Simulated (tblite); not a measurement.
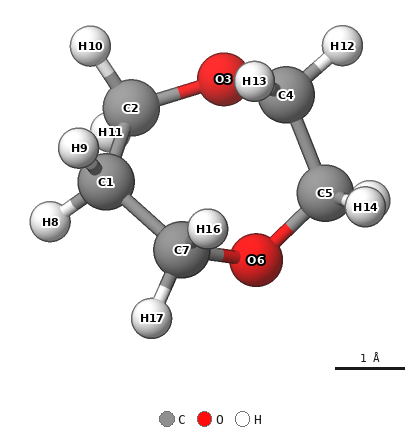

Fig. 1: The structure as given in the input (ball-and-stick view, seen at an oblique angle; atoms are numbered from 1 in the order of the input).

**Run report: C$_{5}$H$_{10}$O$_{2}$, saddle-point search**

System: C$_{5}$H$_{10}$O$_{2}$, SMILES C1COCCOC1.
Method: GFN2-xTB saddle search (eigenvector following) and harmonic vibrations, gas phase (tblite 0.8.0).

## Input
```
{"job": {"xc": "GFN2-xTB", "basis": "xTB", "kind": "saddle"}, "charge": 0, "multiplicity": 1}
C     -1.423441    -0.483584     0.105714
C     -1.256069     0.998687    -0.306171
O      0.023188     1.607398    -0.326565
C      1.045163     1.020437     0.432330
C      1.718971    -0.121843    -0.346432
O      0.786677    -1.006272    -0.919897
C     -0.204621    -1.431831    -0.021497
H     -2.227037    -0.873421    -0.520390
H     -1.769897    -0.533605     1.139682
H     -1.895816     1.593011     0.365821
H     -1.628479     1.134262    -1.325960
H      1.780436     1.809682     0.613770
H      0.671035     0.665900     1.401235
H      2.404545    -0.661916     0.326652
H      2.280896     0.281547    -1.190495
H      0.242697    -1.598856     0.969462
H     -0.548248    -2.399595    -0.397258
```

The first line tells a small driver script what to run in tblite; the rest is the geometry in Å.

Machine: 1 CPU thread, shared host.

Launched with:
```bash
OMP_NUM_THREADS=1 python <driver script> task.json out
```

## Log
```
step      E/eV     max force
  0    -650.72718   0.0386
  1    -650.72453   0.1858
  2    -650.72546   0.0451
  3    -650.72520   0.0493
  4    -650.72522   0.0481
  5    -650.72589   0.0675
  6    -650.72628   0.0030
lowest wavenumbers (cm-1): -196.0 101.3 269.7 278.2 385.7 397.4
```

## Trajectory as extended XYZ (Å, eV, eV/Å), 7 frames, from step=0 to step=6
```
17
Properties=species:S:1:pos:R:3:forces:R:3 step=0 energy=-650.72718
C    -1.4234   -0.4836    0.1057    0.0110   0.0020   0.0080
C    -1.2561    0.9987   -0.3062   -0.0050  -0.0050  -0.0090
O     0.0232    1.6074   -0.3266    0.0040   0.0020   0.0060
C     1.0452    1.0204    0.4323   -0.0060   0.0010   0.0040
C     1.7190   -0.1218   -0.3464    0.0030   0.0050  -0.0020
O     0.7867   -1.0063   -0.9199   -0.0010   0.0090  -0.0050
C    -0.2046   -1.4318   -0.0215   -0.0020   0.0030  -0.0050
H    -2.2270   -0.8734   -0.5204   -0.0120   0.0070   0.0360
H    -1.7699   -0.5336    1.1397    0.0280   0.0110   0.0200
H    -1.8958    1.5930    0.3658   -0.0150   0.0030  -0.0240
H    -1.6285    1.1343   -1.3260    0.0120  -0.0210  -0.0130
H     1.7804    1.8097    0.6138   -0.0010   0.0000   0.0110
H     0.6710    0.6659    1.4012   -0.0100   0.0030  -0.0010
H     2.4045   -0.6619    0.3267   -0.0020  -0.0090  -0.0010
H     2.2809    0.2815   -1.1905    0.0060   0.0040   0.0080
H     0.2427   -1.5989    0.9695   -0.0020  -0.0170  -0.0140
H    -0.5482   -2.3996   -0.3973   -0.0090   0.0010  -0.0190
17
Properties=species:S:1:pos:R:3:forces:R:3 step=1 energy=-650.72453
C    -1.4217   -0.4888    0.0986   -0.0010   0.0140   0.0080
C    -1.2621    1.0022   -0.2937    0.0160   0.0910  -0.0510
O     0.0309    1.5703   -0.4163   -0.1160  -0.0970   0.1080
C     1.0394    1.0360    0.4048   -0.0110   0.0120  -0.0500
C     1.7339   -0.1309   -0.3209    0.0000   0.0190   0.0070
O     0.8054   -1.0034   -0.9178    0.0100   0.0010   0.0110
C    -0.2007   -1.4351   -0.0391    0.0030  -0.0010  -0.0050
H    -2.2289   -0.8788   -0.5219   -0.0040   0.0020   0.0120
H    -1.7593   -0.5488    1.1353    0.0120   0.0050   0.0050
H    -1.8359    1.5961    0.4430    0.0850  -0.0460  -0.0960
H    -1.7103    1.1698   -1.2807    0.0550  -0.0160   0.1010
H     1.7634    1.8375    0.5793   -0.0050  -0.0010  -0.0050
H     0.6374    0.7144    1.3743   -0.0010   0.0130  -0.0370
H     2.3828   -0.6742    0.3867   -0.0270   0.0160  -0.0160
H     2.3353    0.2499   -1.1492   -0.0120  -0.0110   0.0350
H     0.2356   -1.6219    0.9537   -0.0040  -0.0100  -0.0150
H    -0.5453   -2.3944   -0.4361    0.0000   0.0090  -0.0100
17
Properties=species:S:1:pos:R:3:forces:R:3 step=2 energy=-650.72546
C    -1.4236   -0.4862    0.1013    0.0060  -0.0010   0.0070
C    -1.2582    1.0002   -0.2998   -0.0060  -0.0240   0.0060
O     0.0248    1.5931   -0.3577    0.0270   0.0250  -0.0260
C     1.0435    1.0265    0.4209    0.0000  -0.0010   0.0170
C     1.7244   -0.1252   -0.3374    0.0000  -0.0010   0.0000
O     0.7939   -1.0065   -0.9182   -0.0040   0.0070  -0.0070
C    -0.2032   -1.4328   -0.0268   -0.0020   0.0010  -0.0060
H    -2.2259   -0.8752   -0.5266   -0.0090   0.0030   0.0260
H    -1.7706   -0.5425    1.1348    0.0210   0.0100   0.0150
H    -1.8711    1.5934    0.3968   -0.0290   0.0110   0.0030
H    -1.6591    1.1499   -1.3056   -0.0030  -0.0130  -0.0340
H     1.7746    1.8207    0.5980   -0.0010   0.0010   0.0080
H     0.6603    0.6850    1.3905   -0.0050  -0.0020   0.0110
H     2.3965   -0.6657    0.3484    0.0010  -0.0080   0.0080
H     2.3010    0.2688   -1.1757    0.0080   0.0050  -0.0010
H     0.2392   -1.6049    0.9654    0.0010  -0.0140  -0.0080
H    -0.5466   -2.3985   -0.4084   -0.0060   0.0010  -0.0170
17
Properties=species:S:1:pos:R:3:forces:R:3 step=3 energy=-650.72520
C    -1.4229   -0.4880    0.0984    0.0020   0.0050   0.0060
C    -1.2602    1.0017   -0.2953    0.0050   0.0230  -0.0160
O     0.0286    1.5778   -0.3945   -0.0320  -0.0250   0.0280
C     1.0409    1.0319    0.4106   -0.0050   0.0050  -0.0130
C     1.7304   -0.1286   -0.3277   -0.0020   0.0050   0.0040
O     0.8013   -1.0056   -0.9171    0.0020   0.0030   0.0000
C    -0.2016   -1.4340   -0.0331    0.0000  -0.0010  -0.0060
H    -2.2264   -0.8774   -0.5273   -0.0060   0.0010   0.0170
H    -1.7667   -0.5477    1.1329    0.0140   0.0070   0.0100
H    -1.8465    1.5949    0.4272    0.0200  -0.0120  -0.0330
H    -1.6914    1.1641   -1.2880    0.0170  -0.0110   0.0220
H     1.7674    1.8306    0.5867   -0.0030   0.0020  -0.0010
H     0.6456    0.7025    1.3796   -0.0020   0.0050  -0.0090
H     2.3894   -0.6701    0.3705   -0.0100   0.0010   0.0020
H     2.3208    0.2577   -1.1603    0.0020  -0.0020   0.0110
H     0.2366   -1.6132    0.9599    0.0000  -0.0110  -0.0090
H    -0.5452   -2.3966   -0.4225   -0.0020   0.0040  -0.0140
17
Properties=species:S:1:pos:R:3:forces:R:3 step=4 energy=-650.72522
C    -1.4237   -0.4913    0.0941   -0.0010   0.0070   0.0040
C    -1.2623    1.0025   -0.2880   -0.0020   0.0250  -0.0130
O     0.0281    1.5639   -0.4227   -0.0320  -0.0230   0.0190
C     1.0399    1.0399    0.3981    0.0010   0.0030  -0.0110
C     1.7349   -0.1320   -0.3176    0.0060   0.0060   0.0030
O     0.8081   -1.0049   -0.9157    0.0030   0.0030   0.0030
C    -0.2008   -1.4356   -0.0396    0.0010  -0.0010  -0.0040
H    -2.2257   -0.8797   -0.5339   -0.0030   0.0010   0.0090
H    -1.7681   -0.5576    1.1282    0.0080   0.0050   0.0040
H    -1.8213    1.5937    0.4582    0.0270  -0.0190  -0.0350
H    -1.7208    1.1795   -1.2659    0.0190  -0.0090   0.0330
H     1.7624    1.8446    0.5643   -0.0030  -0.0030  -0.0020
H     0.6401    0.7256    1.3702   -0.0010   0.0050  -0.0080
H     2.3772   -0.6736    0.3966   -0.0150   0.0090  -0.0080
H     2.3431    0.2421   -1.1434   -0.0060  -0.0060   0.0200
H     0.2327   -1.6219    0.9543   -0.0010  -0.0070  -0.0080
H    -0.5438   -2.3952   -0.4373   -0.0010   0.0040  -0.0080
17
Properties=species:S:1:pos:R:3:forces:R:3 step=5 energy=-650.72589
C    -1.4242   -0.4959    0.0905   -0.0010   0.0050   0.0020
C    -1.2641    1.0023   -0.2785    0.0020   0.0340  -0.0190
O     0.0268    1.5442   -0.4626   -0.0370  -0.0340   0.0450
C     1.0383    1.0526    0.3806    0.0010   0.0030  -0.0200
C     1.7404   -0.1360   -0.3015    0.0090   0.0090   0.0020
O     0.8173   -1.0023   -0.9141    0.0050  -0.0010   0.0100
C    -0.2003   -1.4391   -0.0513    0.0020  -0.0040  -0.0020
H    -2.2274   -0.8822   -0.5368    0.0000   0.0000   0.0000
H    -1.7650   -0.5692    1.1252    0.0010   0.0010   0.0000
H    -1.7847    1.5910    0.4976    0.0360  -0.0210  -0.0380
H    -1.7591    1.1971   -1.2349    0.0190  -0.0040   0.0410
H     1.7554    1.8655    0.5305   -0.0050  -0.0080  -0.0040
H     0.6323    0.7617    1.3577    0.0030   0.0070  -0.0180
H     2.3567   -0.6778    0.4356   -0.0190   0.0150  -0.0180
H     2.3747    0.2204   -1.1157   -0.0150  -0.0090   0.0260
H     0.2264   -1.6405    0.9430   -0.0030  -0.0020  -0.0090
H    -0.5433   -2.3919   -0.4655    0.0040   0.0090   0.0020
17
Properties=species:S:1:pos:R:3:forces:R:3 step=6 energy=-650.72628
C    -1.4235   -0.4973    0.0918    0.0000   0.0000   0.0000
C    -1.2640    1.0011   -0.2766    0.0000   0.0010  -0.0010
O     0.0249    1.5390   -0.4718   -0.0010  -0.0020   0.0010
C     1.0376    1.0582    0.3748    0.0010   0.0000  -0.0010
C     1.7406   -0.1364   -0.2948    0.0010   0.0000   0.0000
O     0.8202   -1.0003   -0.9139    0.0000   0.0000   0.0010
C    -0.2008   -1.4414   -0.0576    0.0000  -0.0010   0.0000
H    -2.2306   -0.8829   -0.5310    0.0000   0.0000   0.0000
H    -1.7585   -0.5707    1.1284    0.0000   0.0000  -0.0010
H    -1.7736    1.5893    0.5049    0.0010  -0.0010  -0.0010
H    -1.7674    1.1989   -1.2262    0.0000   0.0000   0.0020
H     1.7537    1.8732    0.5160   -0.0010  -0.0010   0.0000
H     0.6320    0.7768    1.3544    0.0000   0.0010  -0.0010
H     2.3453   -0.6779    0.4507   -0.0020   0.0010  -0.0020
H     2.3854    0.2129   -1.1027   -0.0010  -0.0010   0.0020
H     0.2233   -1.6531    0.9355   -0.0010   0.0000  -0.0020
H    -0.5445   -2.3892   -0.4819    0.0010   0.0020   0.0000
```

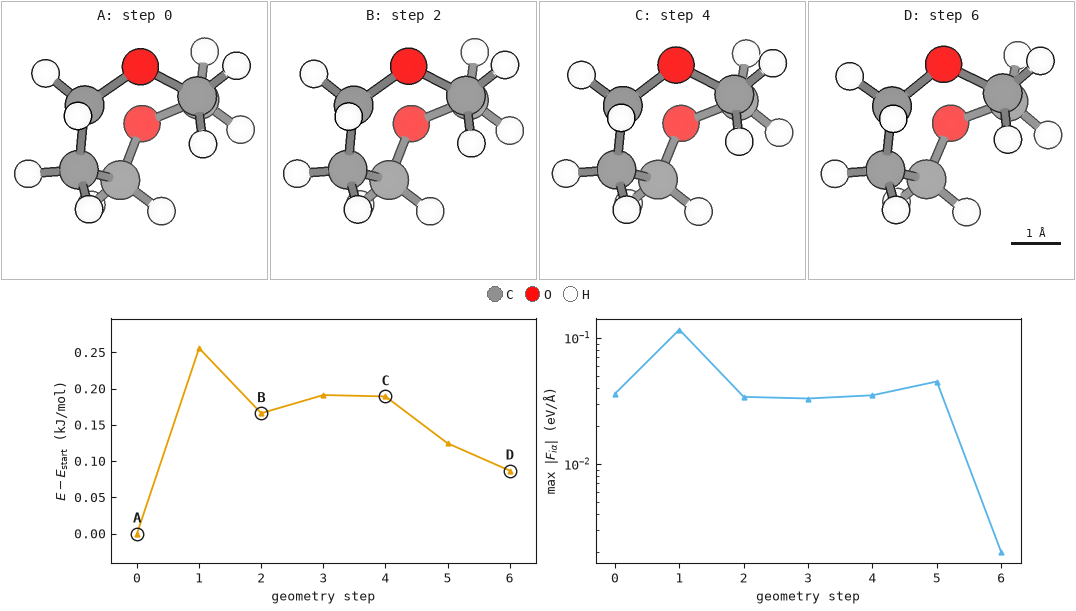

Fig. 2: Frames of the saddle-point search (ball-and-stick view, seen at a tilt) above the curves, on which the letters mark them (steps are counted from 0).

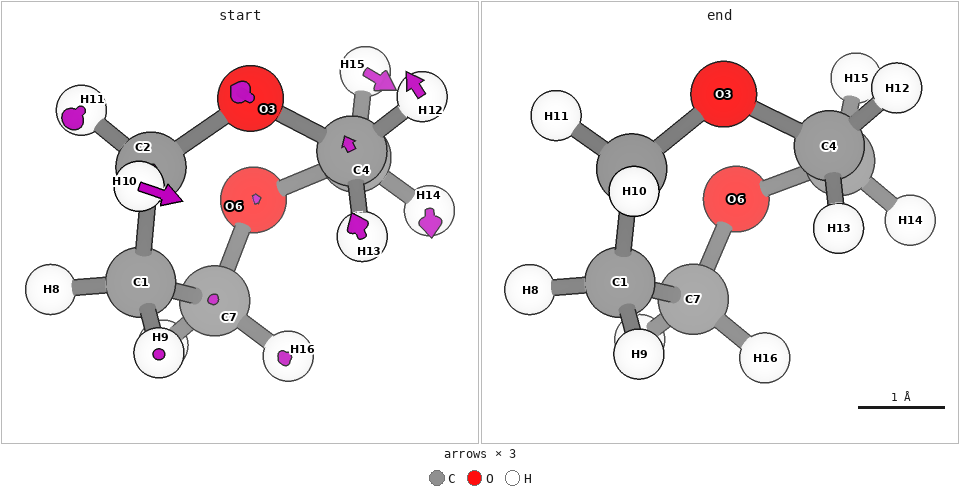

Fig. 3: Before (left) and after (right) the saddle-point search, at one scale (ball-and-stick view, seen at a tilt). The pink arrows give the displacements, magnified 3 times. The largest moves after the best rigid fit, 0.19 Å, are those of H10 and H11. Largest moves by element: H 0.19 Å, O 0.16 Å, C 0.07 Å. Among the contacts that change: C2–O3 1.417 → 1.410 Å. After 6 geometry steps the energy has risen by 0.09 kJ/mol. Largest force component: 0.036 eV/Å at the start, 0.002 eV/Å at the end. (Atoms are counted from 1 in the order of the input.)

## Summary

- outcome: converged
- total energy: −650.7263 eV
- point group: C1
- wall time: 3.4 s
- peak memory: 0.2 GiB

Hardware used: one thread of Intel Xeon Platinum 8259CL. The machine was shared with other jobs.
